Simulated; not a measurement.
# AlClH4: what the fields show

```xyz
6

Al    0.0023    0.1554    0.0213
H    -0.0019    0.6921    1.5255
H     1.3766    0.1058   -0.7782
H    -1.3787    0.0296   -0.7582
Cl    0.0786   -2.3504    0.9232
H     0.0723   -2.0133    2.1645
```

Computed with RKS r2SCANh/6-31G* in the program.

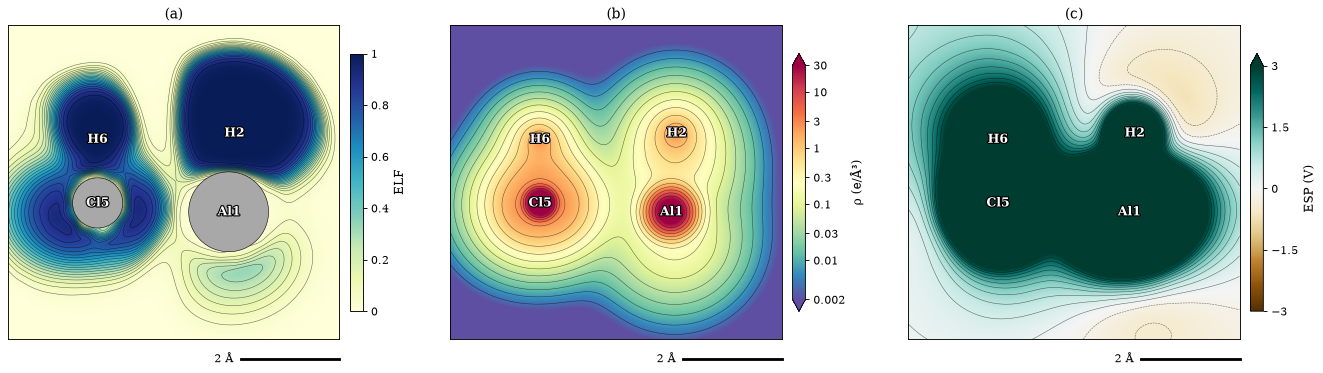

Figure 1. (a) electron localisation function; (b) electron density; (c) molecular electrostatic potential on the plane of atoms Al1, Cl5 and H6. Grey discs cover the atomic cores in the ELF map.

> What does the map show?

The plane passes through Al, H and Cl nuclei.
Al–Cl (2.66 Å): the density is about 0.22 e/Å³ at the midpoint, with its minimum of 0.13 e/Å³ about 1.0 Å from Al; the ELF peaks at about 0.90 in the valence shell of Cl, 0.8 Å from its nucleus, and is about 0.60 at the midpoint.
Cl–H (1.29 Å): ρ is about 1.9 e/Å³ halfway; the ELF climbs to about 1 towards the hydrogen, as it does in any bond to H.
Al–H (1.60 Å): ρ is about 0.5 e/Å³ halfway; the ELF climbs to about 1 towards the hydrogen.
The ELF also peaks beside Cl5, away from the bonds: lone-pair regions.
In this plane, outside the dense part of the molecule, the potential is most negative (−0.7 V) near H2.

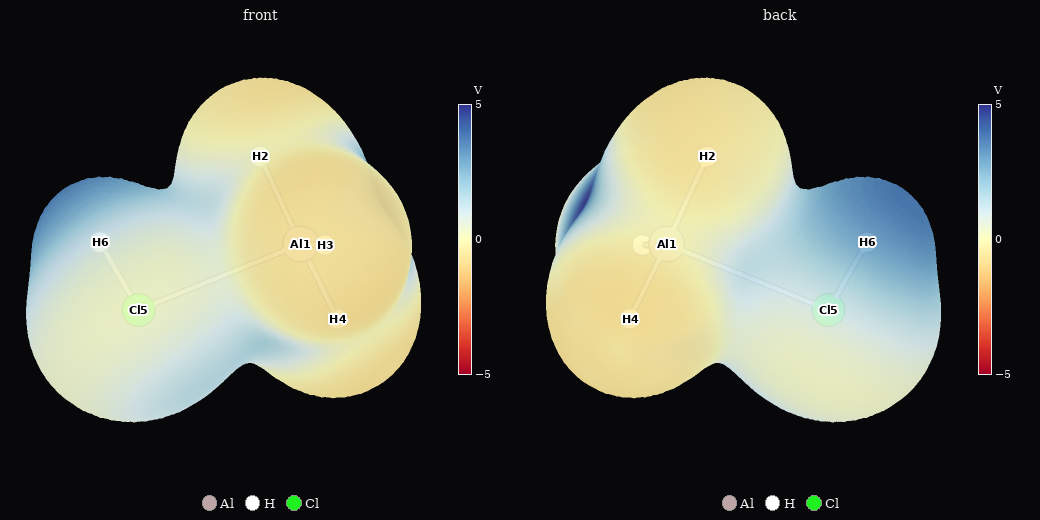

Figure 2. The molecular electrostatic potential painted on the density surface at 0.004 e/bohr³, seen from the front and from behind; the colour scale runs from red (negative) to blue (positive).

> Describe the electrostatic potential map.

The most negative region (about −0.8 V) lies over H3 and H4, the most positive (about +4.4 V) over Al1.

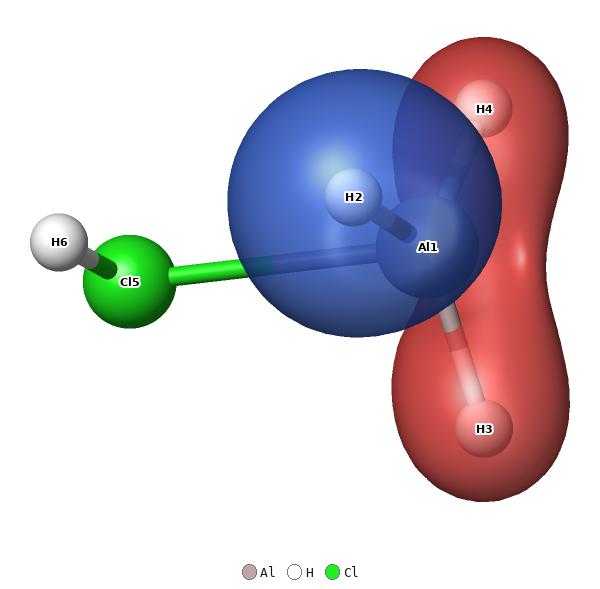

Figure 3. The HOMO−1 at ±0.15 Å⁻³ᐟ² (red and blue are the two phases), seen from one side.

> Where does this orbital lie, and at what energy?

Its weight (Hirshfeld) is mainly on H2 (about 40 %), Al1 (about 35 %), H3 (about 10 %) and H4 (about 10 %). Its energy is −7.66 eV.

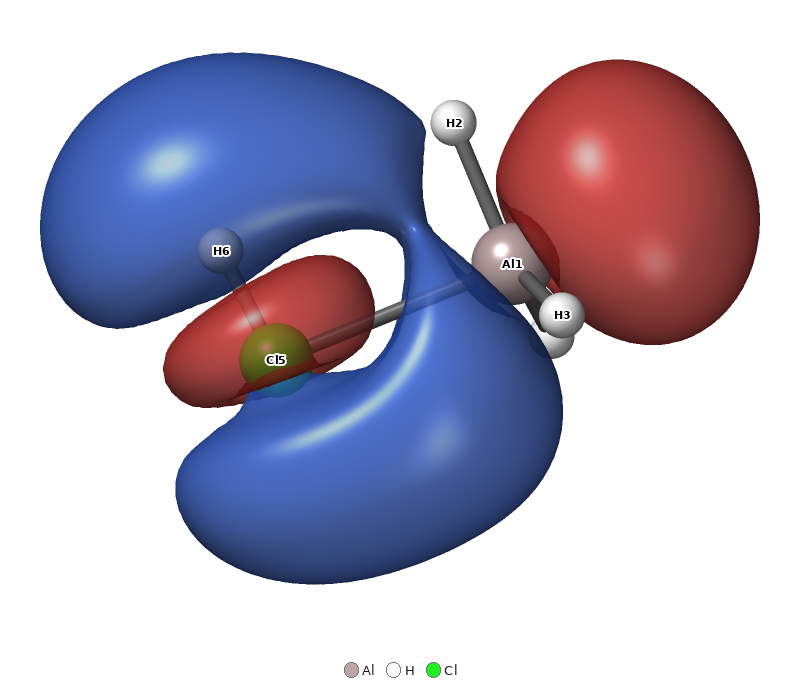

Figure 4. The LUMO at ±0.05 Å⁻³ᐟ² (red and blue are the two phases), seen across its widest extent.

> What is the character of this orbital?

Its weight (Hirshfeld) is mainly on Cl5 (about 35 %), H6 (about 35 %) and Al1 (about 25 %). Its energy is −0.95 eV.

Cost: the r2SCANh/6-31G* relaxation behind this (6 atoms in its input) took 26 s of wall time on one thread of Arm Neoverse V1, with a peak memory of 0.12 GiB. Command: `dft run input.yaml --threads 1 --pin off --max-ram 2048MiB --backend cpu --events-out ev --progress --plain --runs-dir out`. The host was shared with other jobs. The program was a development build.
